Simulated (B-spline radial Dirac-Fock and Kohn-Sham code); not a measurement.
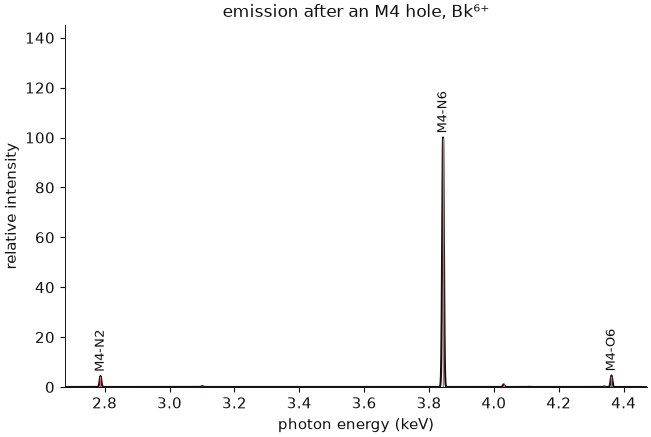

X-ray emission lines that fill an M4 (3d3/2) hole, broadened by a Gaussian of 6.2 eV full width. Multiplet splitting by the open shell is left out. Species: Bk⁶⁺ ([Rn] 5f5). Level of theory: independent-particle rates on relativistic LDA orbitals of the hole state (multipoles to L = 3), energies from Dirac–Fock ΔSCF; calculated with a B-spline radial atomic code.

What are the natural width, lifetime and fluorescence yield of the M4 hole?

Answer. Width 4.12 eV, lifetime 0.160 fs, fluorescence yield 0.0622.

Which line is the strongest, where is it and what share of the photons does it carry?

Answer. M4-N6 (Mβ) at 3.8432 keV, 90.3 % of the radiative decays.
